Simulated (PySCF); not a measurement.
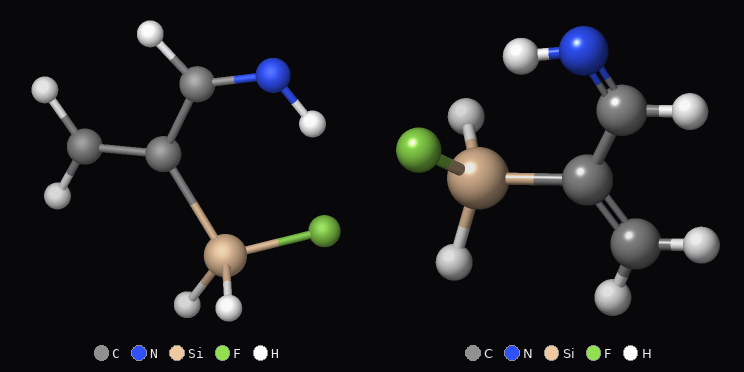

Both panels show the same species.

Which formula does it have?

C₃H₆FNSi, 12 atoms: 3 carbon, 6 hydrogen, 1 fluorine, 1 nitrogen and 1 silicon.

Give a SMILES string for it.

[H]/N=C\C(=C)[SiH2]F

Describe its rings.

It has no ring.

More results for the same structure follow; atom numbers are the same in all pictures, views and colours differ. Computed geometry: PBE0-D3(BJ)/def2-SVP optimisation. No frequency run is at hand to confirm it as a minimum.

**Shape**

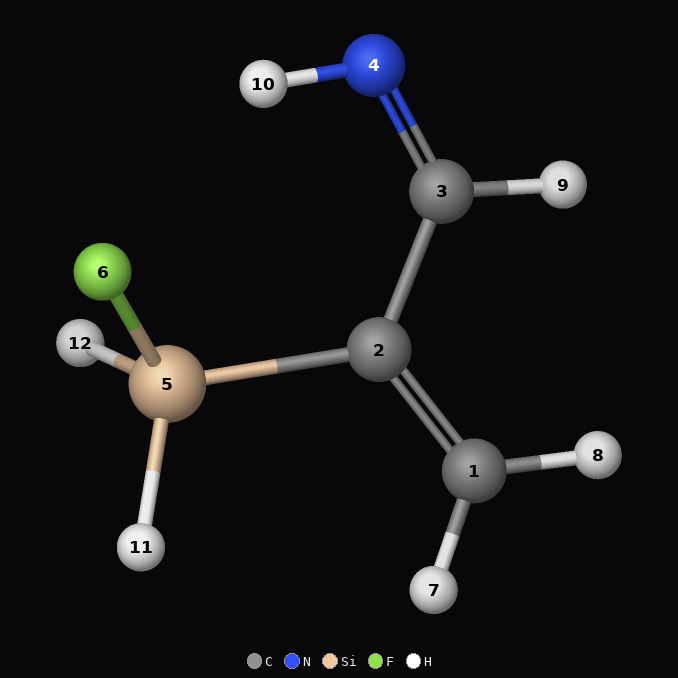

No frequency run is at hand to confirm it as a minimum.

List the bonds and their lengths.

```csv
bond,length (Å),order
C1–C2,1.345,double
C1–H7,1.095,single
C1–H8,1.097,single
C2–C3,1.479,single
C2–Si5,1.872,single
C3–N4,1.270,double
C3–H9,1.106,single
N4–H10,1.027,single
Si5–F6,1.633,single
Si5–H11,1.488,single
Si5–H12,1.489,single
```

**Charges**

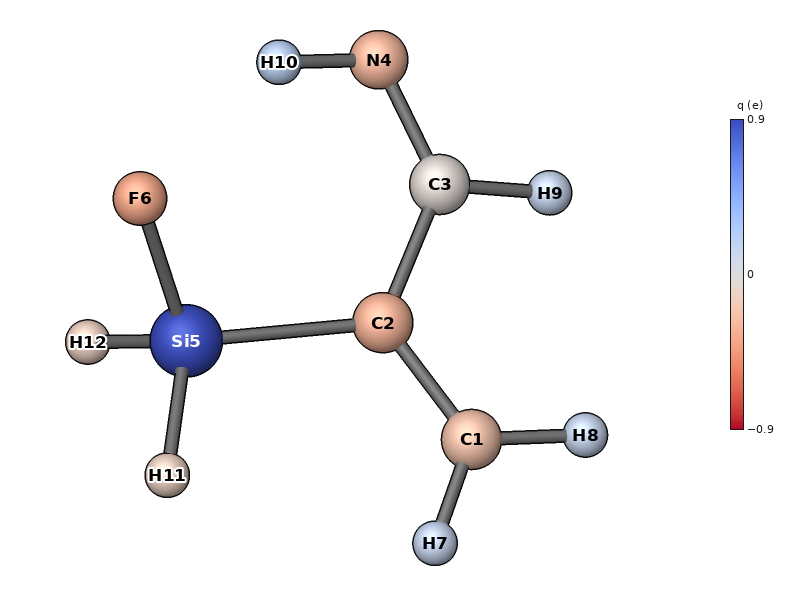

Atoms are coloured by their IAO charges. No frequency run is at hand to confirm it as a minimum. Method: PBE0/STO-3G, gas phase (PySCF 2.14.0).

Which atom carries the highest charge (most positive or least negative)?

Si5 (0.88 e).

And the lowest?

F6 (−0.36 e).

Give the IAO charges atom by atom.

| atom | value (e) |
| --- | --- |
| C1 | −0.22 |
| C2 | −0.31 |
| C3 | −0.04 |
| N4 | −0.29 |
| Si5 | 0.88 |
| F6 | −0.36 |
| H7 | 0.13 |
| H8 | 0.13 |
| H9 | 0.13 |
| H10 | 0.19 |
| H11 | −0.12 |
| H12 | −0.12 |

**Electronic properties**

No frequency run is at hand to confirm it as a minimum. Method: BP86/pcSseg-1, gas phase (PySCF 2.14.0).

Give the HOMO energy (Kohn–Sham orbital) at this level.

−6.33 eV.

Give the LUMO energy (Kohn–Sham orbital) at this level.

−2.86 eV.

Give the dipole moment at this level.

3.44 D.

**NMR shielding**

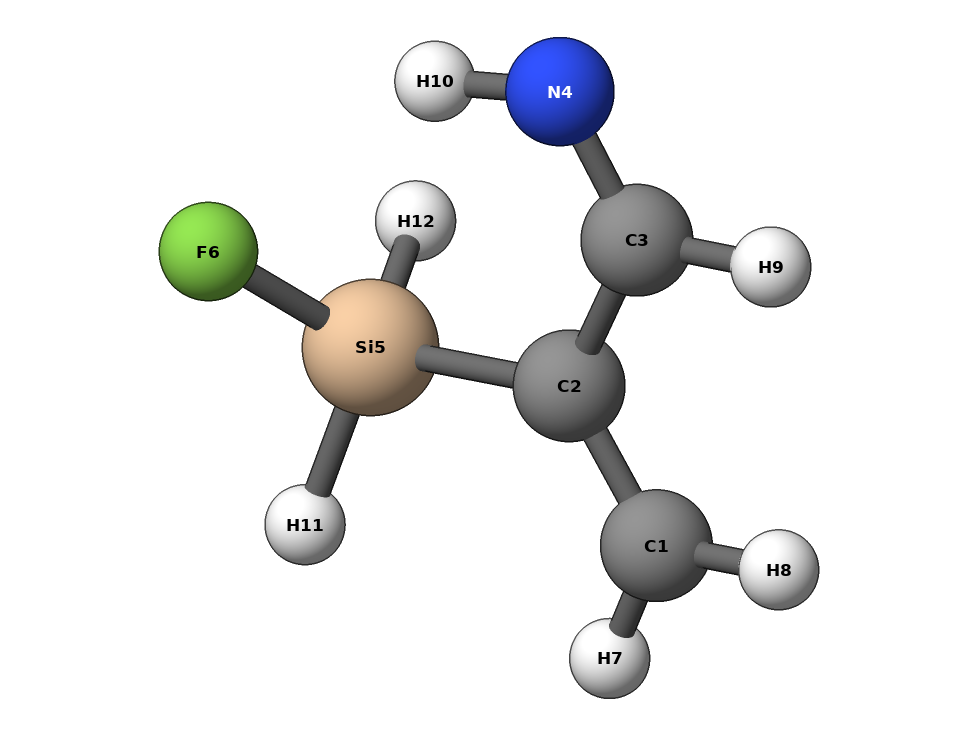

No frequency run is at hand to confirm it as a minimum. Properties computed with GIAO PBE0/6-31G NMR shielding, non-relativistic, gas phase (PySCF 2.14.0). Principal shieldings σ11 ≤ σ22 ≤ σ33, span Ω = σ33 − σ11, skew κ = 3(σiso − σ22)/Ω.

Give the shielding tensors of the N atoms.

| atom | σ11 | σ22 | σ33 | σiso | Ω | κ |
| --- | --- | --- | --- | --- | --- | --- |
| N4 | −421.3 | −80.7 | 230.9 | −90.3 | 652.2 | −0.04 |

Shieldings and span in ppm.

Wall-clock times with 12 atoms in the input: PBE0/STO-3G NMR shielding, 2.2 s; PBE0/6-31G NMR shielding, 4.5 s; BP86/pcSseg-1 NMR shielding, 11 s; PBE0-D3(BJ)/def2-SVP geometry optimisation, 45 s. They ran on one thread of Intel Xeon 6975P-C. The times give a sense of scale, and aren't a controlled comparison. The hosts were shared, so the times are rough.
